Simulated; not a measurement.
**λ, α²F and ρ(T) of Ag-Au-Ag stack of (111) layers**

Wanted: the electron–phonon coupling λ, α²F(ω) and the phonon-limited resistivity of Ag-Au-Ag stack of (111) layers, on meshes from cheap to dear.

Calculated with an electronic-structure code; DFT PBE, scalar-relativistic, plane waves, PAW; PAW set soft_1.

## (1) Starting point

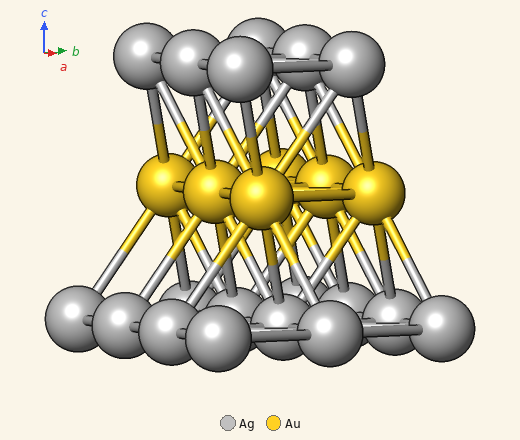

The cell as given, from the side, with the c axis up (silver light grey, gold yellow). 3×2×1 cells are drawn. Some periodic images of atoms are drawn too.

The cell holds 3 atoms: 2 Ag and 1 Au. Its edges and angles: a = 2.885 Å, b = 2.885 Å, c = 15.711 Å, α = 90.0°, β = 90.0°, γ = 120.0°. Vacuum lies along c.

## (2) Relaxation

The structure is brought to rest under this functional.

The input, input.yaml:

```yaml
crystal:
  lattice:
    - [2.885, 0.0, 0.0]
    - [-1.4425, 2.49848, 0.0]
    - [0.0, 0.0, 15.71118]
  atoms:
    - { symbol: Ag, position: [0.0, 0.0, 0.35006923] }
    - { symbol: Au, position: [0.33333333, 0.66666667, 0.5] }
    - { symbol: Ag, position: [0.66666667, 0.33333333, 0.64993077] }
  periodic: [true, true, false]
kpoints:
  mp_grid: { grid: [12, 12, 1] }
hamiltonian:
  xc: pbe
  pseudopotentials: { kind: paw, paw: { folder: soft_1 } }
scf:
  occupations: { method: gaussian, width: 0.1 }
output:
  forces: true
  stress: true
  eigenvalues: true
  write_density: true
  write_potential: true
  elf: true
  volumetric_format: npy
relax:
  adjacent_minimum: "off"
  f_tol: 0.005
  max_steps: 80
  cell: { stress_2d_tol: 0.02 }
```

Run with:

```
dft run input.yaml --threads 8 --pin off --max-ram 20480MiB --backend cpu --events-out ev --progress --plain --runs-dir out
```

Numbers of over 12 decimals in the logs are rounded to 6 here.

Log:

```text
Warning: crystal.periodic: the lattice vector that does not repeat stood 0.000° off the slab's normal, 15.711 Å along it as the deck builds it. The run solves the slab on a vector along the normal, 33.222 Å long, with every atom where it was (on the deck's vector they left 11.00 Å outside them, and the widest stretch free of ions among them is 2.36 Å). A fractional position that the run reports is one of the run's ce [...]
crystal.periodic: the lattice vector that does not repeat stood 0.000° off the slab's normal, 15.711 Å along it as the deck builds it. The run solves the slab on a vector along the normal, 33.222 Å long, with every atom where it was (on the deck's vector they left 11.00 Å outside them, and the widest stretch free of ions among them is 2.36 Å). A fractional position that the run reports is one of the run's cell, which [...]
Engine: dft, aarch64-unknown-linux-gnu
Pseudopotentials: kind: paw
Pseudopotential: Ag, paw, valence charge 19, recommended cutoff 420 eV (normal), soft_1/Ag.paw
Pseudopotential: Au, paw, valence charge 19, recommended cutoff 420 eV (normal), soft_1/Au.paw
Functional definition: PBE
  parameter kappa = 0.804
  parameter beta = 0.066725
  exchange = pbe_x(kappa = kappa, mu = beta*pi^2/3)
  correlation = pbe_c(beta = beta)
Crystal: 3 atoms, lattice volume = 239.471 Å³
Basis set: ecut = 420 eV, 4635 PW (Γ), exchange–correlation on 40×40×450 points (8 copies of the dense FFT grid, shifted against one another)
Bands: 35, of which v1, the nominal top of the filled ones, is band 29 counted from 1 (28 counted from 0)
Symmetry: 12 space group operations
Space group: P-3m1 (ITA 164), of the structure as read, at distance tolerance 6.2e-5 Å
k-points: 19 of 144
Non-local potential: Ag, projectors of the file, l = 0: 3, l = 1: 2, l = 2: 2, l = 3: 1
Non-local potential: Au, projectors of the file, l = 0: 3, l = 1: 2, l = 2: 2, l = 3: 1
PAW form: soft (Blöchl's): semilocal exchange-correlation on the pseudo side does not see the compensation charge
PAW one-centre angular grid: Ag, 590 points (default); XC on 64 Gauss nodes
PAW one-centre angular grid: Au, 590 points (default); XC on 64 Gauss nodes
Initial density: superposition of atomic densities (neutral atoms: chi_scale 0, normalization atom)
Initial wavefunctions: pseudopotential atomic-orbital guess
Functional: x = pbe(κ = 0.804, μ = 0.219515), c = pbe(β = 0.066725)
SCF iter   1: F=—  HF=-28332.341734 eV  |F-HF|=—  |Δ(HF+E_count)|=         —  Δρ=2.97e-2  dr2=2.53e0  ethr=3.10e-3  ⟨swp⟩=15.1  Hψ=4922  notcnv=0  defer=3
preconditioner: auto → LDOS  [metal: Δε(μ)=0.090 eV  Ē_g=8.769 eV  σ=0.100 eV  W_gap=0.41  n_scr=22 (ndim 8)  ℏωp=13.8 eV  f_vac=0.742  D(μ)=1.67/eV (n_scr^D=10)  β→1.0]
SCF iter   2: F=—  HF=-28332.310910 eV  |F-HF|=—  |Δ(HF+E_count)|=   3.08e-2  Δρ=3.31e-2  dr2=2.13e0  ethr=3.10e-3  ⟨swp⟩=3.2  Hψ=1836  notcnv=0  defer=29
SCF iter   3: F=—  HF=-28331.707907 eV  |F-HF|=—  |Δ(HF+E_count)|=   6.03e-1  Δρ=3.67e-3  dr2=7.25e-2  ethr=3.10e-3  ⟨swp⟩=3.1  Hψ=1532  notcnv=0  defer=30
SCF iter   4: F=—  HF=-28331.714274 eV  |F-HF|=—  |Δ(HF+E_count)|=   6.37e-3  Δρ=2.50e-3  dr2=2.16e-2  ethr=1.27e-4  ⟨swp⟩=3.4  Hψ=1633  notcnv=0  defer=30
SCF iter   5: F=—  HF=-28331.710713 eV  |F-HF|=—  |Δ(HF+E_count)|=   3.56e-3  Δρ=8.56e-4  dr2=6.59e-3  ethr=3.79e-5  ⟨swp⟩=2.8  Hψ=1256  notcnv=0  defer=30
SCF iter   6: F=—  HF=-28331.710266 eV  |F-HF|=—  |Δ(HF+E_count)|=   4.47e-4  Δρ=5.66e-4  dr2=8.96e-4  ethr=1.16e-5  ⟨swp⟩=3.1  Hψ=1384  notcnv=0  defer=30
SCF iter   7: F=—  HF=-28331.710056 eV  |F-HF|=—  |Δ(HF+E_count)|=   2.10e-4  Δρ=1.84e-4  dr2=5.12e-5  ethr=1.57e-6  ⟨swp⟩=3.7  Hψ=1489  notcnv=0  defer=30
SCF iter   8: F=—  HF=-28331.710052 eV  |F-HF|=—  |Δ(HF+E_count)|=   4.28e-6  Δρ=1.06e-4  dr2=1.71e-5  ethr=8.98e-8  ⟨swp⟩=3.3  Hψ=1501  notcnv=0  defer=30
SCF iter   9: F=—  HF=-28331.710047 eV  |F-HF|=—  |Δ(HF+E_count)|=   4.94e-6  Δρ=2.80e-5  dr2=1.10e-6  ethr=3.00e-8  ⟨swp⟩=3.2  Hψ=1470  notcnv=0  defer=30
SCF iter  10: F=—  HF=-28331.710047 eV  |F-HF|=—  |Δ(HF+E_count)|=   4.71e-8  Δρ=6.20e-6  dr2=1.46e-7  ethr=1.94e-9  ⟨swp⟩=2.9  Hψ=1338  notcnv=0  defer=30
iter 11 did not close the SCF: its close was put off until two iterations running show no level that it waits for move by more than its bar (scf_convergence_deferred on its scf_iter line)
SCF iter  11: F=-28331.710047 eV  HF=-28331.710047 eV  |F-HF|=6.04e-10  |Δ(HF+E_count)|=   1.94e-9  Δρ=1.50e-6  dr2=6.03e-9  ethr=1.75e-10  ⟨swp⟩=27.8  Hψ=7482  notcnv=0
iter 12 did not close the SCF: its close was put off until two iterations running show no level that it waits for move by more than its bar (scf_convergence_deferred on its scf_iter line)
SCF iter  12: F=-28331.710047 eV  HF=-28331.710047 eV  |F-HF|=2.38e-9  |Δ(HF+E_count)|=   1.70e-9  Δρ=2.88e-7  dr2=1.83e-10  ethr=1.06e-11  ⟨swp⟩=11.9  Hψ=5337  notcnv=0
SCF iter  13: F=-28331.710047 eV  HF=-28331.710047 eV  |F-HF|=1.38e-10  |Δ(HF+E_count)|=   2.26e-9  Δρ=1.56e-7  dr2=4.59e-11  ethr=1.00e-12  ⟨swp⟩=10.5  Hψ=4930  notcnv=0
SCF 1 converged in 13 iterations: F = -28331.710047 eV  dr2 = 4.59e-11
  greatest PAW one-centre occupation: 1.001 electrons in one spin orbital (limit 2), on the Ag atom at site 2 (counted from 0), in its partial waves of l = 0
relax step   1: F+E_penalty+E_count = -28331.71004706 eV  Δ(F+E_penalty+E_count) = +0.000e0 eV  max|allowed force component| = 3.414e-1 eV/Å  Δτ_max = 0.0000 Å  P = +1.375 N/m  Ω = 239.471 Å³  fix = [c, alpha, beta]  reactions: c +0.000 N/m  (13 SCF iters, dr2 threshold 1.00e-7 eV, accepted)
Crystal: 3 atoms, lattice volume = 241.477 Å³
Basis set: ecut = 420 eV, 4707 PW (Γ), exchange–correlation on 40×40×450 points (8 copies of the dense FFT grid, shifted against one another)
Initial density: handed on by an earlier stage of this run
Initial wavefunctions: those handed on with the density
iter 1 solved again at ethr=6.75e-5 eV; its pass at ethr=3.10e-3 eV (dr2=3.85e-2 eV) is discarded
SCF iter   1: F=—  HF=-28331.745812 eV  |F-HF|=—  |Δ(HF+E_count)|=         —  Δρ=3.99e-3  dr2=3.73e-2  ethr=6.75e-5  ⟨swp⟩=2.9  Hψ=4921  notcnv=0
preconditioner: auto → LDOS  [insulator: Δε(μ)=0.188 eV  Ē_g=8.955 eV  σ=0.100 eV  W_gap=0.76  n_scr=22 (ndim 8)  ℏωp=13.7 eV  f_vac=0.733  D(μ)=1.11/eV (n_scr^D=8)  ε∞_Penn≈3.3  β→1.0]
SCF iter   2: F=—  HF=-28331.747938 eV  |F-HF|=—  |Δ(HF+E_count)|=   2.13e-3  Δρ=3.03e-3  dr2=5.70e-2  ethr=6.54e-5  ⟨swp⟩=2.8  Hψ=1354  notcnv=0
SCF iter   3: F=—  HF=-28331.737398 eV  |F-HF|=—  |Δ(HF+E_count)|=   1.05e-2  Δρ=9.15e-4  dr2=4.15e-3  ethr=6.54e-5  ⟨swp⟩=3.0  Hψ=1478  notcnv=0
[...]
SCF iter   5: F=—  HF=-28331.756239 eV  |F-HF|=—  |Δ(HF+E_count)|=   2.24e-5  Δρ=3.09e-5  dr2=3.60e-6  ethr=7.03e-8  ⟨swp⟩=3.1  Hψ=1412  notcnv=0
SCF iter   6: F=—  HF=-28331.756240 eV  |F-HF|=—  |Δ(HF+E_count)|=   7.72e-7  Δρ=1.81e-5  dr2=1.15e-6  ethr=6.31e-9  ⟨swp⟩=3.5  Hψ=1471  notcnv=0
iter 7 did not close the SCF: its close was put off until two iterations running show no level that it waits for move by more than its bar (scf_convergence_deferred on its scf_iter line)
SCF iter   7: F=-28331.756240 eV  HF=-28331.756240 eV  |F-HF|=1.96e-8  |Δ(HF+E_count)|=   1.10e-7  Δρ=6.56e-6  dr2=4.80e-8  ethr=5.26e-10  ⟨swp⟩=19.1  Hψ=7978  notcnv=0
iter 8 did not close the SCF: its close was put off until two iterations running show no level that it waits for move by more than its bar (scf_convergence_deferred on its scf_iter line)
SCF iter   8: F=-28331.756240 eV  HF=-28331.756240 eV  |F-HF|=1.45e-8  |Δ(HF+E_count)|=   8.06e-9  Δρ=1.63e-6  dr2=2.26e-9  ethr=8.43e-11  ⟨swp⟩=10.9  Hψ=5637  notcnv=0
SCF iter   9: F=-28331.756240 eV  HF=-28331.756240 eV  |F-HF|=6.18e-11  |Δ(HF+E_count)|=   1.52e-8  Δρ=3.02e-7  dr2=7.84e-11  ethr=3.96e-12  ⟨swp⟩=11.5  Hψ=5530  notcnv=0
SCF 3 converged in 9 iterations: F = -28331.756240 eV  dr2 = 7.84e-11
relax step   3: F+E_penalty+E_count = -28331.75624015 eV  Δ(F+E_penalty+E_count) = -1.949e-2 eV  max|allowed force component| = 1.405e-2 eV/Å  Δτ_max = 0.0191 Å  P = -1.444 N/m  Ω = 237.610 Å³  energy of the carried Pulay correction = +1.933e-4 eV  fix = [c, alpha, beta]  reactions: c -0.000 N/m  (9 SCF iters, dr2 threshold 3.00e-7 eV, accepted)
[...]
relax step   4: F+E_penalty+E_count = -28331.76187784 eV  Δ(F+E_penalty+E_count) = -5.638e-3 eV  max|allowed force component| = 7.536e-3 eV/Å  Δτ_max = 0.0150 Å  P = +0.196 N/m  Ω = 233.387 Å³  energy of the carried Pulay correction = +6.397e-4 eV  fix = [c, alpha, beta]  reactions: c +0.000 N/m  (8 SCF iters, dr2 threshold 3.00e-7 eV, accepted)
[...]
relax step   5: F+E_penalty+E_count = -28331.76191259 eV  Δ(F+E_penalty+E_count) = -3.475e-5 eV  max|allowed force component| = 5.809e-4 eV/Å  Δτ_max = 0.0008 Å  P = -0.009 N/m  Ω = 233.801 Å³  energy of the carried Pulay correction = +5.955e-4 eV  fix = [c, alpha, beta]  reactions: c -0.000 N/m  (5 SCF iters, dr2 threshold 4.43e-8 eV, accepted)
Initial wavefunctions: pseudopotential atomic-orbital guess (no wavefunctions were taken with the density)
iter 1 solved again at ethr=8.71e-7 eV; its pass at ethr=3.10e-3 eV (dr2=4.97e-4 eV) is discarded
SCF iter   1: F=—  HF=-28331.761313 eV  |F-HF|=—  |Δ(HF+E_count)|=         —  Δρ=3.21e-5  dr2=4.52e-7  ethr=8.71e-7  ⟨swp⟩=5.4  Hψ=7540  notcnv=0
eigensolver tolerance schedule: the retry pair's looser diagonalisation over-reported the residual by 1098.31 of it (diagonalisation noise at 0.45 of the residual, at the tolerance the schedule requests for it); recorded, not acted on — ethr = c·dr2/N_el stays at c = 1.0e-1
preconditioner: auto → LDOS  [insulator: Δε(μ)=0.281 eV  Ē_g=9.181 eV  σ=0.100 eV  W_gap=0.86  n_scr=22 (ndim 8)  ℏωp=14.0 eV  f_vac=0.733  D(μ)=1.04/eV (n_scr^D=8)  ε∞_Penn≈3.3  β→1.0]
SCF iter   2: F=—  HF=-28331.761293 eV  |F-HF|=—  |Δ(HF+E_count)|=   1.98e-5  Δρ=2.16e-5  dr2=8.93e-7  ethr=7.93e-10  ⟨swp⟩=4.8  Hψ=2106  notcnv=0
SCF iter   3: F=—  HF=-28331.761293 eV  |F-HF|=—  |Δ(HF+E_count)|=   2.87e-7  Δρ=9.93e-6  dr2=2.75e-7  ethr=7.93e-10  ⟨swp⟩=2.8  Hψ=1406  notcnv=0
SCF iter   4: F=—  HF=-28331.761293 eV  |F-HF|=—  |Δ(HF+E_count)|=   5.44e-8  Δρ=3.23e-6  dr2=2.12e-8  ethr=4.83e-10  ⟨swp⟩=2.8  Hψ=1142  notcnv=0
SCF iter   5: F=—  HF=-28331.761293 eV  |F-HF|=—  |Δ(HF+E_count)|=  7.75e-10  Δρ=4.90e-7  dr2=1.05e-9  ethr=3.71e-11  ⟨swp⟩=3.2  Hψ=1494  notcnv=0
SCF iter   6: F=—  HF=-28331.761293 eV  |F-HF|=—  |Δ(HF+E_count)|=  8.77e-10  Δρ=2.02e-7  dr2=1.16e-10  ethr=1.84e-12  ⟨swp⟩=3.3  Hψ=1401  notcnv=0
SCF iter   7: F=—  HF=-28331.761293 eV  |F-HF|=—  |Δ(HF+E_count)|=  9.28e-10  Δρ=7.57e-8  dr2=1.31e-11  ethr=1.00e-12  ⟨swp⟩=1.6  Hψ=818  notcnv=0
SCF iter   8: F=—  HF=-28331.761293 eV  |F-HF|=—  |Δ(HF+E_count)|=  5.09e-11  Δρ=5.65e-8  dr2=5.48e-12  ethr=1.00e-12  ⟨swp⟩=14.5  Hψ=5443  notcnv=0
SCF iter   9: F=-28331.761293 eV  HF=-28331.761293 eV  |F-HF|=5.82e-11  |Δ(HF+E_count)|=  5.46e-11  Δρ=1.93e-8  dr2=5.92e-13  ethr=1.00e-12  ⟨swp⟩=6.5  Hψ=3504  notcnv=0
SCF 6 converged in 9 iterations: F = -28331.761293 eV  dr2 = 5.92e-13
relax step   6: F+E_penalty+E_count = -28331.76129313 eV  Δ(F+E_penalty+E_count) = +6.195e-4 eV  max|allowed force component| = 5.902e-4 eV/Å  Δτ_max = 0.0000 Å  P = -0.006 N/m  Ω = 233.801 Å³  fix = [c, alpha, beta]  reactions: c -0.000 N/m  stress off target by 5.60e-3 N/m on what of the cell is left free  SCF on the basis re-selected at this cell (its energy is not comparable with the rows above)  (9 SCF iters)
basis re-selected at this cell: Δ(F+E_penalty+E_count) = +6.195e-4 eV, ΔP = +0.004 N/m vs the last step (what re-selecting the basis moved, of the pressure what is left beyond the Pulay correction that the steps carried, after the strain that the cell walked since its last selection, with what the two solves' SCF thresholds leave and, on support functions, any second-order correction that the steps lacked; it is no m [...]
SCF converged after 9 iterations
Free energy (F): -28331.761293 eV
Harris-Foulkes:  -28331.761293 eV  (|F-HF|=5.82e-11)
Internal energy: -28331.756106 eV  (E = F + TS)
E sigma→0 (E₀):  -28331.758700 eV
Entropy (-TS):   -0.005187 eV (-1.729 meV/atom)
Fermi energy:    -4.745756 eV
--- Per-component energies (eV) ---
  E_band       = -1984.506990
  E_kinetic    = 1512.964975
  E_local      = -251790.977545  (includes V_loc(G=0)·N_el)
  E_nonlocal   = 161.965301
  E_hartree    = 125096.258188
  E_xc         = -531.797704
  E_vxc        = -661.780691  (∫ρ·V_xc dr)
  E_paw        = -17643.840361  (= ΣΔE_a)
  E_vpaw       = -1399.197838  (= ΣTr[D̂ρ^β])
  E_aug_tail   = 0.002369  (compensation charges beyond the density's cutoff)
  E_ewald      = 114863.668670
  E_smearing   = -0.005187  (= −TS)
  E_closure    = -0.000000  (closes the sum)
  Σ components = -28331.761293   (vs F -28331.761293, Δ=0.00e0)
--- Forces (eV/Å), atoms counted from 1 ---
  atom   1  Ag     0.00000000     0.00000000    -0.00059018
  atom   2  Au     0.00000000    -0.00000000     0.00000000
  atom   3  Ag    -0.00000000    -0.00000000     0.00059018
  max |Σ_I F_I| component: 9.25e-18 eV/Å
--- 2D stress c σ (N/m, compression-positive) ---
       -0.005596       0.000000       0.000000
        0.000000      -0.005596       0.000000
        0.000000       0.000000      -0.000000
  P = ½ c Tr σ = -0.0056 N/m
--- Band table (eV; the first three rows and the last of 19) ---
  k-point 0: bands = [... 25 lower, -7.9087, -7.9087, -7.4021, -7.4021, -6.3763, -4.6328, -0.6899 (-0.6922°), -0.1592 (-0.1912°), ... 2 higher]
  k-point 1: bands = [... 25 lower, -8.0469, -7.9154, -7.4380, -7.4052, -6.1569, -4.2035, -0.5503 (-0.5524°), 0.0171 (-0.0156°), ... 2 higher]
  k-point 2: bands = [... 25 lower, -8.1827, -7.9425, -7.4185, -7.3093, -5.6489, -3.1882, -0.1267 (-0.1281°), 0.5450 (0.5102°), ... 2 higher]
  k-point 18: bands = [... 25 lower, -7.7797, -7.4229, -1.9075, -0.4523, -0.4523, 0.1540, 1.2007, 1.2007, ... 2 higher]
  ° read free of the cell's end (the report's vacuum.weakly_bound_levels)
--- Relaxed structure (5 steps of the walk, 5 accepted, 1 SCFs on fresh bases) ---
  F+E_penalty+E_count = -28331.76129313 eV   max|allowed force component| = 5.902e-4 eV/Å   (the final SCF, on the basis selected at the relaxed cell)
  cell:  # Å, volume = 233.8009 Å³
    - [2.850641, 0.0, 0]
    - [-1.425321, 2.468728, 0]
    - [0, 0, 33.222357]
  atoms:
    - { symbol: Ag, position: [-7.962410242874383e-18, 0, 0.160158] }
    - { symbol: Au, position: [0.333333, 0.666667, 0.236455] }
    - { symbol: Ag, position: [0.666667, 0.333333, 0.312752] }
```

The job ended after 14 s (8 threads of Arm Neoverse V1, shared host; peak memory 0.81 GiB).

Relaxation path:

```csv
step,energy less that of the first step (eV),largest force component (eV/Å),volume (Å³)
1,0.0000,0.3414,239.47
2,-0.0267,0.1043,241.48
3,-0.0462,0.0141,237.61
4,-0.0518,0.0075,233.39
5,-0.0519,0.0006,233.80
6*,-0.0512,0.0006,233.80
```

Relaxation steps marked * repeat the geometry before them on a plane-wave basis chosen anew for their cell, so energy and pressure can jump there.

Forces are held to the 12 operations that the run works with; a distortion that breaks them can't arise in this run.

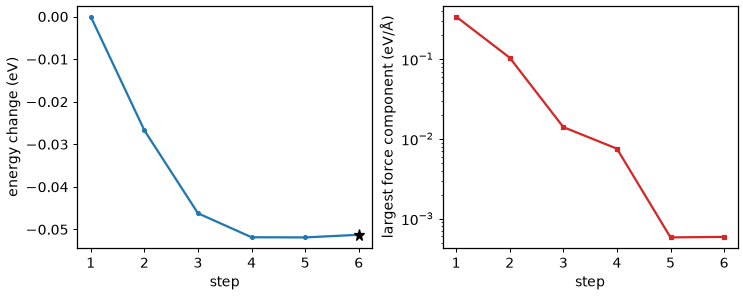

Energy and largest force along the relaxation. Stars mark steps on a basis chosen anew.

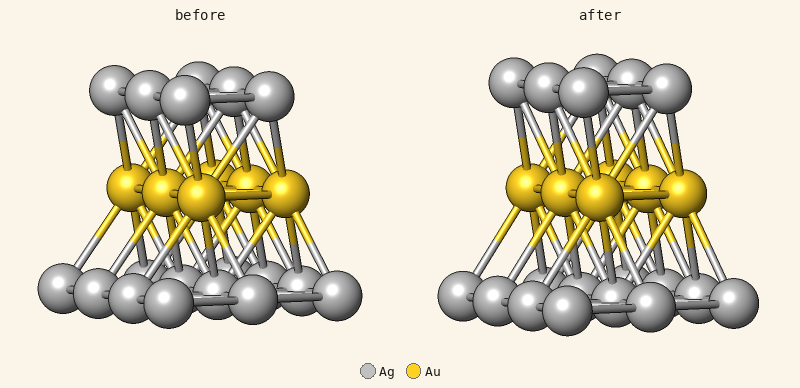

Before and after, at one scale.

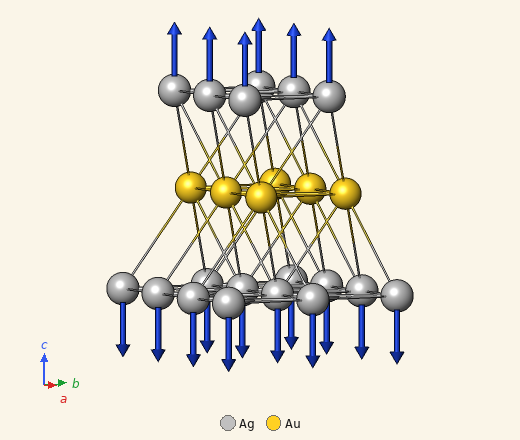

Displacements in the relaxation, exaggerated, measured against the changing cell; the longest in the cell stands for 0.18 Å. 3×2×1 cells are drawn. Some periodic images of atoms are drawn too.

```
cell as run  before  after  change
      a (Å)   2.885  2.851  -1.2 %
      b (Å)   2.885  2.851  -1.2 %
```

The atoms that moved most (Å, along periodic axes as changes of fractional coordinates times the final cell, across vacuum about the mean position):

```
atom     dx     dy      dz  length
 Ag3  0.000  0.000   0.179   0.179
 Ag1  0.000  0.000  -0.179   0.179
```

The relaxed structure:

```xyz
3
Lattice="2.8506 0.0000 0.0000 -1.4253 2.4687 0.0000 0.0000 0.0000 33.2224" Properties=species:S:1:pos:R:3
Ag    0.0000    0.0000    5.3208
Au    0.0000    1.6458    7.8556
Ag    1.4253    0.8229   10.3904
```

Numbers from this step:

* metallic on mesh: yes
* gap on the k-mesh: 0 eV

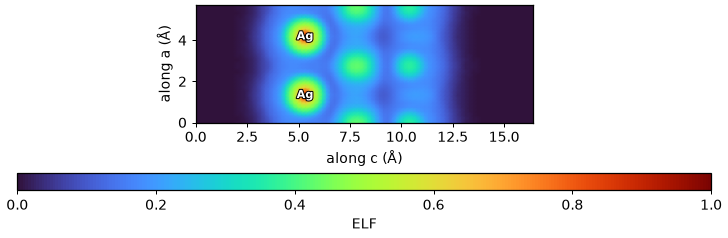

ELF in the ca plane at fractional y = 0.000, with atoms of Ag within 0.2 Å of it. It is the smooth field of the valence electrons, not physical close to the nuclei. The map starts off the cell's origin, so that atoms lie inside it. The far vacuum is left out of the map.

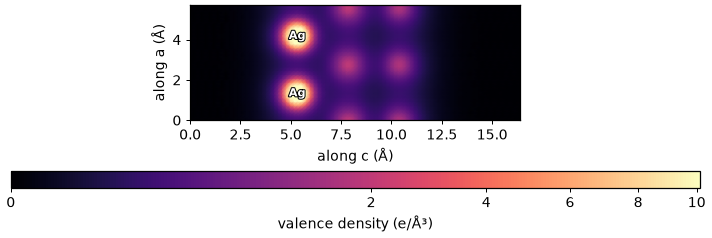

Valence density in the ca plane at fractional y = 0.000, with atoms of Ag within 0.2 Å of it. It is the smooth field of the valence electrons, not physical close to the nuclei. The map starts off the cell's origin, so that atoms lie inside it. The colour scale is stretched toward low values. The far vacuum is left out of the map.

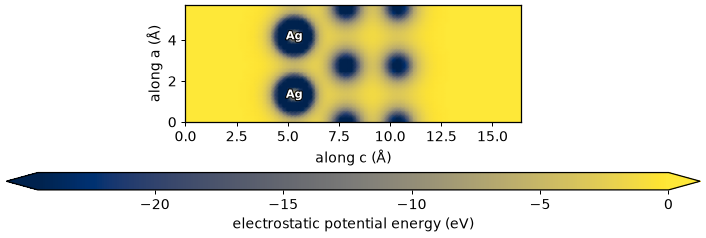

Electrostatic potential energy in the ca plane at fractional y = 0.000, with atoms of Ag within 0.2 Å of it. With pseudopotentials it is smooth inside the atoms' cores, unlike the true potential. The map starts off the cell's origin, so that atoms lie inside it. The far vacuum is left out of the map.

The relaxation ends with a largest force component of 5.9e-4 eV/Å.

(Part 1 of 3 ends here.)

[Logs are printed without paths, hosts, clocks, repeated set-up lines and the standing remarks that a program may print on its own settings, such as how far it seeks lower states.]

[Hosts, paths, dates, database ids (printed as entryN), source tags and the programs' standing remarks are cut or masked in the printed files.]
